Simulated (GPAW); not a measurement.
# Deformation density of SrVO₃

SrVO₃ (space group Pm3̄m, No. 221), with a = 3.878 Å. Plotted is the PBE density from GPAW (a 550 eV cutoff and 5 × 5 × 5 k-points) minus the superposed densities of free spherical atoms, in a plane that holds the shortest V–O distance. The geometry is the one relaxed with PBE. The run is spin-polarised and started ferromagnetic. Red marks more electrons than in the free atoms, blue fewer; grey discs hide the 0.65 Å about each nucleus in or near the plane.

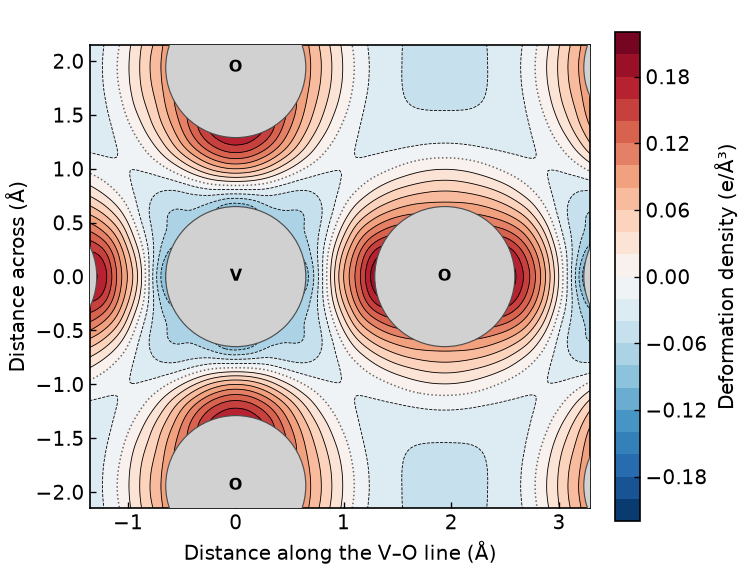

V and O are 1.94 Å apart. Halfway between them the deformation density is 0.078 e/Å³. Counted over the region closer to an atom than to any other, the charges are O −0.23 e, Sr +0.30 e and V +0.40 e (positive where electrons were lost). In the whole cell, more than half an ångström from the nuclei, the deformation density runs from −0.168 to 0.225 e/Å³.

Unless a measurement is named, the values are calculated.

Cost of the run (GPAW, SCF and density, PBE, spin-polarised, SrVO3, 5 atoms, k-mesh 5×5×5, cutoff 550 eV): 12 s of wall time on 4 MPI ranks of Arm Neoverse V1, shared host.
